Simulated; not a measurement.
## Molecular dynamics, with input and output: CH₅B (part 3 of 4)

The same run, continued: CH₅B; RKS PBE0/def2-SVPD. It belongs to a series of runs on one base structure; here: dynamics from the last frame of an earlier run.

Geometry of the input (Å):
```
B  0.0077  -0.0345  0.0090
C  -0.0234  -0.0475  1.5547
H  -0.9226  -0.3916  2.1512
H  0.7549  -0.7134  2.0521
H  0.2421  0.9819  2.0368
H  1.0963  0.0268  -0.5822
H  -1.1017  0.0976  -0.5570
```

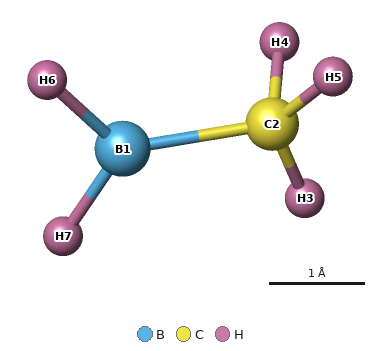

*The geometry at step 64 of the log (ball-and-stick view, seen at a tilt; atoms are numbered from 1 in the order of the input).*

Trajectory as extended XYZ, continued
```
7
Properties=species:S:1:pos:R:3:forces:R:3 step=25 time_fs=12.5 energy=-1789.71272 temperature=1306.8
B     0.0034   -0.0361    0.0615   -1.0440   0.6761  -1.4895
C    -0.0414   -0.0800    1.5803    0.9773   1.0496  -0.6657
H    -1.0856   -0.0798    2.0315    1.6821  -0.3118   0.0799
H     0.8214   -0.7785    1.8190   -1.1452   0.4838   0.7080
H     0.5429    0.9455    1.5036   -1.3376  -1.1890   1.2442
H     1.0064    0.4550   -0.3937    0.3881  -0.5925  -0.3942
H    -0.9546   -0.1356   -0.7260    0.4793  -0.1161   0.5172
7
Properties=species:S:1:pos:R:3:forces:R:3 step=28 time_fs=14.0 energy=-1789.71897 temperature=1317.2
B    -0.0047   -0.0260    0.0417   -0.0780   0.5515  -1.2061
C    -0.0356   -0.0916    1.5972    0.5791   2.2511  -1.8869
H    -1.0593   -0.0021    2.0434    1.1186  -0.7735   0.2660
H     0.7990   -0.7863    1.8325   -0.6587   0.1680   0.8779
H     0.4963    0.9638    1.5319   -0.9266  -1.4184   1.1063
H     1.0886    0.4690   -0.4017   -1.0141  -0.9860   0.0113
H    -0.9768   -0.2090   -0.7620    0.9797   0.2073   0.8315
7
Properties=species:S:1:pos:R:3:forces:R:3 step=31 time_fs=15.5 energy=-1789.68722 temperature=1268.3
B    -0.0130   -0.0148    0.0196    0.6526   0.1037  -0.5764
C    -0.0287   -0.0992    1.6108    0.0279   2.7790  -2.9332
H    -1.0098    0.0593    2.0613    0.0358  -1.0859   0.5834
H     0.7629   -0.7908    1.8648    0.0687  -0.3401   1.0093
H     0.4304    0.9527    1.5840   -0.0860  -0.9061   0.8885
H     1.1501    0.4623   -0.4097   -1.7980  -1.0280   0.1661
H    -0.9786   -0.2781   -0.7806    1.0990   0.4773   0.8623
7
Properties=species:S:1:pos:R:3:forces:R:3 step=33 time_fs=16.5 energy=-1789.65920 temperature=1225.4
B    -0.0179   -0.0071    0.0041    1.0443  -0.2629  -0.0181
C    -0.0241   -0.1015    1.6170   -0.3099   2.4753  -3.3876
H    -0.9748    0.0876    2.0797   -0.7278  -1.2103   0.7688
H     0.7386   -0.7971    1.8983    0.3936  -0.5480   0.9957
H     0.3843    0.9338    1.6296    0.6360  -0.1297   0.7393
H     1.1705    0.4456   -0.4133   -2.0105  -0.9124   0.1692
H    -0.9667   -0.3188   -0.7826    0.9743   0.5880   0.7327
7
Properties=species:S:1:pos:R:3:forces:R:3 step=36 time_fs=18.0 energy=-1789.65464 temperature=1219.2
B    -0.0233    0.0038   -0.0189    1.5006  -0.7685   1.0075
C    -0.0176   -0.1015    1.6212   -0.6888   1.2525  -3.3657
H    -0.9367    0.1080    2.1211   -1.3210  -1.3604   0.7161
H     0.7090   -0.8160    1.9656    0.3014  -0.3275   0.6587
H     0.3286    0.9061    1.7110    1.5932   1.1859   0.5982
H     1.1654    0.4048   -0.4159   -1.8806  -0.5837   0.0483
H    -0.9324   -0.3693   -0.7734    0.4952   0.6017   0.3370
7
Properties=species:S:1:pos:R:3:forces:R:3 step=38 time_fs=19.0 energy=-1789.70417 temperature=1294.7
B    -0.0254    0.0103   -0.0332    1.6166  -1.0457   1.8085
C    -0.0140   -0.1001    1.6206   -0.8477   0.7221  -2.7300
H    -0.9263    0.1056    2.1573   -1.1574  -1.4461   0.3455
H     0.6930   -0.8328    2.0189   -0.0262   0.0966   0.2133
H     0.3092    0.8997    1.7726    1.8313   1.4441   0.5109
H     1.1393    0.3702   -0.4169   -1.4330  -0.2698  -0.1265
H    -0.9030   -0.3958   -0.7627    0.0165   0.4988  -0.0217
7
Properties=species:S:1:pos:R:3:forces:R:3 step=41 time_fs=20.5 energy=-1789.74915 temperature=1361.1
B    -0.0258    0.0183   -0.0515    1.1373  -1.4392   3.0771
C    -0.0098   -0.0968    1.6160   -0.9166   1.1508  -0.9640
H    -0.9298    0.0760    2.2160   -0.4077  -1.4060  -0.5344
H     0.6677   -0.8551    2.1010   -0.4469   0.6984  -0.5794
H     0.3121    0.9139    1.8734    1.4493   0.4181   0.1003
H     1.0771    0.3147   -0.4216   -0.0740   0.3333  -0.5670
H    -0.8602   -0.4271   -0.7481   -0.7414   0.2447  -0.5327
7
Properties=species:S:1:pos:R:3:forces:R:3 step=43 time_fs=21.5 energy=-1789.65864 temperature=1222.4
B    -0.0248    0.0220   -0.0604    0.2853  -1.7370   3.8073
C    -0.0079   -0.0935    1.6117   -0.8864   1.7436   0.3629
H    -0.9381    0.0395    2.2499    0.0920  -1.1985  -1.1048
H     0.6461   -0.8624    2.1498   -0.5258   0.8959  -1.0426
H     0.3319    0.9299    1.9424    0.9376  -0.5753  -0.3590
H     1.0330    0.2808   -0.4309    1.1762   0.7574  -0.9588
H    -0.8394   -0.4447   -0.7440   -1.0789   0.1139  -0.7051
7
Properties=species:S:1:pos:R:3:forces:R:3 step=46 time_fs=23.0 energy=-1789.47513 temperature=943.1
B    -0.0230    0.0246   -0.0673   -0.8930  -2.1155   4.2428
C    -0.0064   -0.0858    1.6060   -0.8076   2.2462   1.8114
H    -0.9481   -0.0358    2.2799    0.5073  -0.6630  -1.6548
H     0.6046   -0.8575    2.2035   -0.3105   0.8012  -1.4728
H     0.3770    0.9417    2.0380    0.1782  -1.5403  -1.0232
H     0.9908    0.2444   -0.4630    2.4283   1.1326  -1.3514
H    -0.8277   -0.4690   -0.7501   -1.1025   0.1389  -0.5521
7
Properties=species:S:1:pos:R:3:forces:R:3 step=48 time_fs=24.0 energy=-1789.48880 temperature=963.3
B    -0.0227    0.0241   -0.0672   -0.8079  -2.1783   3.8335
C    -0.0062   -0.0785    1.6039   -0.7499   2.2849   2.1765
H    -0.9492   -0.0947    2.2808    0.5104  -0.2337  -1.7556
H     0.5730   -0.8445    2.2223    0.0233   0.4796  -1.5333
H     0.4102    0.9323    2.0904   -0.2300  -1.7211  -1.3239
H     0.9898    0.2332   -0.4999    2.0940   1.0785  -1.1680
H    -0.8330   -0.4835   -0.7611   -0.8399   0.2901  -0.2292
7
Properties=species:S:1:pos:R:3:forces:R:3 step=51 time_fs=25.5 energy=-1789.64757 temperature=1205.1
B    -0.0232    0.0196   -0.0610    0.3451  -1.9822   2.4564
C    -0.0071   -0.0642    1.6040   -0.6709   2.0575   1.7172
H    -0.9425   -0.1859    2.2512    0.1343   0.3753  -1.5036
H     0.5273   -0.8181    2.2235    0.7127  -0.3391  -1.2789
H     0.4550    0.8882    2.1450   -0.6324  -1.3730  -1.4610
H     1.0221    0.2349   -0.5743    0.3997   0.7046  -0.2770
H    -0.8550   -0.4996   -0.7805   -0.2885   0.5570   0.3470
7
Properties=species:S:1:pos:R:3:forces:R:3 step=53 time_fs=26.5 energy=-1789.70064 temperature=1287.1
B    -0.0234    0.0144   -0.0539    1.0766  -1.7337   1.4904
C    -0.0083   -0.0525    1.6058   -0.6459   1.6697   0.8319
H    -0.9359   -0.2430    2.2132   -0.2896   0.6810  -1.1186
H     0.5045   -0.8034    2.2086    1.1725  -0.9801  -0.9787
H     0.4779    0.8419    2.1641   -0.7018  -0.7395  -1.2762
H     1.0510    0.2450   -0.6285   -0.6617   0.4269   0.3784
H    -0.8738   -0.5040   -0.7900    0.0499   0.6756   0.6729
7
Properties=species:S:1:pos:R:3:forces:R:3 step=56 time_fs=28.0 energy=-1789.65721 temperature=1221.8
B    -0.0217    0.0038   -0.0410    1.6638  -1.2269   0.4088
C    -0.0112   -0.0327    1.6095   -0.7373   0.3002  -0.8477
H    -0.9325   -0.3161    2.1374   -0.8665   0.9356  -0.4324
H     0.4920   -0.8002    2.1693    1.4800  -1.5556  -0.7284
H     0.5003    0.7622    2.1714   -0.3594   0.7625  -0.4648
H     1.0805    0.2671   -0.7017   -1.5712   0.0862   1.0916
H    -0.9005   -0.4985   -0.7916    0.3905   0.6981   0.9728
7
Properties=species:S:1:pos:R:3:forces:R:3 step=58 time_fs=29.0 energy=-1789.61507 temperature=1158.1
B    -0.0188   -0.0047   -0.0318    1.7923  -0.7976  -0.0407
C    -0.0138   -0.0191    1.6113   -0.8877  -1.2085  -1.7766
H    -0.9397   -0.3539    2.0808   -0.9744   1.0240  -0.0527
H     0.5009   -0.8159    2.1340    1.2568  -1.3737  -0.8435
H     0.5104    0.7161    2.1696    0.1133   1.8375   0.3191
H     1.0826    0.2834   -0.7383   -1.7781  -0.0867   1.3651
H    -0.9141   -0.4865   -0.7815    0.4779   0.6049   1.0293
7
Properties=species:S:1:pos:R:3:forces:R:3 step=61 time_fs=30.5 energy=-1789.67877 temperature=1257.0
B    -0.0115   -0.0187   -0.0181    1.7504  -0.0481  -0.3491
C    -0.0191   -0.0008    1.6112   -0.7605  -3.1895  -2.2101
H    -0.9672   -0.3919    1.9956   -0.5974   1.1580   0.3216
H     0.5350   -0.8619    2.0652    0.4482  -0.3790  -1.1464
H     0.5286    0.6813    2.1743    0.4302   2.4051   0.9756
H     1.0541    0.3058   -0.7684   -1.6517  -0.2683   1.5096
H    -0.9261   -0.4582   -0.7481    0.3807   0.3218   0.8989
7
Properties=species:S:1:pos:R:3:forces:R:3 step=64 time_fs=32.0 energy=-1789.87768 temperature=1561.1
B    -0.0007   -0.0328   -0.0050    1.4281   0.6981  -0.1970
C    -0.0257    0.0120    1.6073    0.2378  -3.5444  -1.4643
H    -1.0072   -0.4051    1.9172    0.0722   1.2549   0.5803
H     0.5789   -0.9160    1.9722   -0.3964   0.7160  -1.1228
H     0.5540    0.6953    2.1977   -0.3324   1.2741   0.3568
H     0.9908    0.3227   -0.7666   -1.0376  -0.3154   1.2984
H    -0.9303   -0.4231   -0.6956    0.0283  -0.0833   0.5487
7
Properties=species:S:1:pos:R:3:forces:R:3 step=66 time_fs=33.0 energy=-1789.94599 temperature=1666.1
B     0.0082   -0.0415    0.0035    0.9442   1.0683   0.1965
C    -0.0299    0.0170    1.6032    0.9774  -3.1592  -0.8765
H    -1.0339   -0.3990    1.8715    0.4536   1.2308   0.7362
H     0.6045   -0.9449    1.8968   -0.7927   1.1954  -0.8784
H     0.5683    0.7217    2.2185   -0.9880   0.2524  -0.3142
H     0.9354    0.3302   -0.7496   -0.3118  -0.2153   0.8804
H    -0.9323   -0.4002   -0.6536   -0.2827  -0.3724   0.2560
7
Properties=species:S:1:pos:R:3:forces:R:3 step=69 time_fs=34.5 energy=-1789.87111 temperature=1551.9
B     0.0228   -0.0527    0.0167   -0.3774   1.2281   1.1460
C    -0.0347    0.0198    1.5957    1.6030  -2.2727  -0.4259
H    -1.0652   -0.3682    1.8166    0.7553   1.0097   0.9351
H     0.6281   -0.9665    1.7691   -1.0624   1.4064  -0.3079
H     0.5708    0.7635    2.2428   -1.5015  -0.8533  -1.0050
H     0.8498    0.3385   -0.7106    1.2097   0.2134  -0.2317
H    -0.9411   -0.3733   -0.5868   -0.6268  -0.7315  -0.1106
7
Properties=species:S:1:pos:R:3:forces:R:3 step=71 time_fs=35.5 energy=-1789.77394 temperature=1403.8
B     0.0322   -0.0588    0.0266   -1.4714   1.1101   1.7036
C    -0.0363    0.0193    1.5902    1.6466  -1.5635  -0.3797
H    -1.0774   -0.3353    1.7910    0.7482   0.7439   1.0227
H     0.6316   -0.9644    1.6795   -1.0172   1.2057   0.1172
H     0.5552    0.7827    2.2479   -1.4644  -1.2135  -1.1646
H     0.8050    0.3460   -0.6858    2.1821   0.5887  -1.0643
H    -0.9540   -0.3636   -0.5431   -0.6240  -0.8714  -0.2349
7
Properties=species:S:1:pos:R:3:forces:R:3 step=74 time_fs=37.0 energy=-1789.74797 temperature=1363.1
B     0.0438   -0.0661    0.0444   -2.4186   1.1523   1.4024
C    -0.0364    0.0164    1.5814    1.1499  -0.4306  -0.4861
H    -1.0829   -0.2737    1.7709    0.4648   0.2235   1.0556
H     0.6192   -0.9410    1.5483   -0.6187   0.4409   0.6792
H     0.5066    0.7897    2.2350   -0.8853  -1.1754  -0.9403
H     0.7780    0.3682   -0.6686    2.5310   0.7034  -1.4477
H    -0.9836   -0.3647   -0.4817   -0.2232  -0.9141  -0.2632
7
Properties=species:S:1:pos:R:3:forces:R:3 step=76 time_fs=38.0 energy=-1789.78287 temperature=1413.6
B     0.0489   -0.0697    0.0578   -2.3166   1.5266   0.2635
C    -0.0352    0.0140    1.5751    0.4297   0.1632  -0.6202
H    -1.0806   -0.2292    1.7701    0.1773  -0.1507   1.0026
H     0.6031   -0.9192    1.4682   -0.1912  -0.2715   0.9362
H     0.4629    0.7802    2.2149   -0.1686  -0.7126  -0.4437
H     0.7898    0.3912   -0.6740    1.8776   0.2988  -0.8932
H    -1.0066   -0.3764   -0.4439    0.1918  -0.8537  -0.2452
7
Properties=species:S:1:pos:R:3:forces:R:3 step=79 time_fs=39.5 energy=-1789.63795 temperature=1189.9
B     0.0529   -0.0725    0.0780   -1.7268   2.1541  -1.8834
C    -0.0331    0.0105    1.5646   -0.9850   0.3756  -0.8652
H    -1.0747   -0.1662    1.7865   -0.1735  -0.6545   0.8135
H     0.5767   -0.8933    1.3653    0.4041  -1.2119   1.1479
H     0.3972    0.7560    2.1792    1.2029   0.5483   0.7375
H     0.8381    0.4293   -0.6954    0.4979  -0.5296   0.3081
H    -1.0365   -0.4088   -0.3917    0.7803  -0.6820  -0.2583
7
Properties=species:S:1:pos:R:3:forces:R:3 step=81 time_fs=40.5 energy=-1789.42720 temperature=867.8
B     0.0535   -0.0720    0.0896   -1.3698   2.3366  -3.0826
C    -0.0325    0.0086    1.5568   -1.6989   0.2414  -0.7831
H    -1.0724   -0.1314    1.8074   -0.2383  -0.9102   0.6319
H     0.5631   -0.8891    1.3102    0.5642  -1.4556   1.2584
H     0.3658    0.7445    2.1625    1.9363   1.2537   1.3937
H     0.8783    0.4495   -0.7078   -0.2411  -0.9247   0.8982
H    -1.0479   -0.4389   -0.3599    1.0475  -0.5412  -0.3165
7
Properties=species:S:1:pos:R:3:forces:R:3 step=84 time_fs=42.0 energy=-1789.26398 temperature=616.2
B     0.0522   -0.0673    0.1017   -0.9126   2.1770  -4.2403
C    -0.0341    0.0061    1.5441   -1.7380   0.6637   0.4433
H    -1.0727   -0.0959    1.8495   -0.0436  -1.1314   0.3257
H     0.5524   -0.9083    1.2504    0.3641  -1.1110   1.4495
H     0.3537    0.7491    2.1622    2.0707   0.9095   1.1868
H     0.9328    0.4628   -0.7093   -0.9245  -1.1755   1.3104
H    -1.0459   -0.4932   -0.3183    1.1839  -0.3322  -0.4755
7
Properties=species:S:1:pos:R:3:forces:R:3 step=86 time_fs=43.0 energy=-1789.30026 temperature=670.8
B     0.0503   -0.0618    0.1051   -0.6035   1.8386  -4.5336
C    -0.0370    0.0051    1.5359   -1.2293   1.3068   1.7714
H    -1.0738   -0.0855    1.8819    0.2032  -1.1613   0.1256
H     0.5499   -0.9350    1.2277    0.0617  -0.5724   1.5298
H     0.3704    0.7637    2.1765    1.6034  -0.0422   0.4017
H     0.9590    0.4579   -0.6952   -1.1331  -1.1541   1.3189
H    -1.0305   -0.5337   -0.2960    1.0976  -0.2153  -0.6138
7
Properties=species:S:1:pos:R:3:forces:R:3 step=89 time_fs=44.5 energy=-1789.44427 temperature=893.2
B     0.0464   -0.0505    0.1028   -0.2233   1.0969  -4.1762
C    -0.0430    0.0056    1.5266   -0.3060   1.8531   3.3674
H    -1.0710   -0.0904    1.9322    0.5352  -1.0432  -0.1269
H     0.5463   -0.9833    1.2209   -0.3894   0.3371   1.4868
H     0.4222    0.7822    2.2029    0.6969  -1.2655  -0.7008
H     0.9781    0.4304   -0.6510   -1.0760  -0.8826   0.9813
H    -0.9885   -0.5981   -0.2741    0.7625  -0.0959  -0.8316
7
Properties=species:S:1:pos:R:3:forces:R:3 step=92 time_fs=46.0 energy=-1789.64212 temperature=1198.6
B     0.0421   -0.0371    0.0922   -0.3180   0.1554  -2.8508
C    -0.0495    0.0093    1.5232    0.4921   1.5918   3.8457
H    -1.0571   -0.1176    1.9799    0.6261  -0.7744  -0.2682
H     0.5346   -1.0246    1.2459   -0.6596   1.0637   1.2721
H     0.4893    0.7747    2.2152   -0.0438  -1.6874  -1.1971
H     0.9749    0.3843   -0.5864   -0.4288  -0.3228   0.2044
H    -0.9303   -0.6646   -0.2700    0.3319  -0.0263  -1.0061
7
Properties=species:S:1:pos:R:3:forces:R:3 step=94 time_fs=47.0 energy=-1789.77441 temperature=1402.6
B     0.0389   -0.0279    0.0818   -0.8213  -0.5521  -1.5697
C    -0.0535    0.0134    1.5248    0.8923   1.1058   3.5522
H    -1.0405   -0.1454    2.0087    0.5186  -0.5423  -0.2771
H     0.5193   -1.0404    1.2781   -0.7028   1.3428   1.0605
H     0.5345    0.7501    2.2097   -0.3635  -1.5623  -1.1901
H     0.9668    0.3489   -0.5398    0.3839   0.1752  -0.5119
H    -0.8869   -0.7093   -0.2790    0.0927   0.0329  -1.0640
7
Properties=species:S:1:pos:R:3:forces:R:3 step=97 time_fs=48.5 energy=-1789.92379 temperature=1634.1
B     0.0324   -0.0151    0.0639   -1.8038  -1.5093   0.2673
C    -0.0580    0.0211    1.5322    1.0864   0.1539   2.4148
H    -1.0069   -0.1960    2.0472    0.1758  -0.1532  -0.1657
H     0.4841   -1.0400    1.3446   -0.5468   1.3333   0.6472
H     0.5956    0.6866    2.1811   -0.4670  -0.8592  -0.7127
H     0.9644    0.3005   -0.4812    1.6652   0.8225  -1.4268
H    -0.8205   -0.7755   -0.3116   -0.1098   0.2121  -1.0240
7
Properties=species:S:1:pos:R:3:forces:R:3 step=99 time_fs=49.5 energy=-1789.99688 temperature=1746.4
B     0.0263   -0.0082    0.0521   -1.8843  -1.8703   0.9315
C    -0.0600    0.0265    1.5398    0.7720  -0.4574   1.3704
H    -0.9820   -0.2321    2.0708   -0.0870   0.1234  -0.0408
H     0.4538   -1.0239    1.3972   -0.2851   0.9568   0.3072
H     0.6308    0.6330    2.1529   -0.2187  -0.1158  -0.1246
H     0.9808    0.2771   -0.4578    1.8584   0.9628  -1.5350
H    -0.7773   -0.8173   -0.3456   -0.1552   0.4005  -0.9087
```

Cost: the PBE0/def2-SVPD dynamics run behind this (7 atoms in its input) needed 3.4 min (wall time) on one thread of Arm Neoverse V1, with a peak memory of 0.11 GiB. The command was `dft run input.yaml --threads 1 --pin off --max-ram 2048MiB --backend cpu --events-out ev --progress --plain --runs-dir out`. The host was shared with other jobs. The program was a development build.
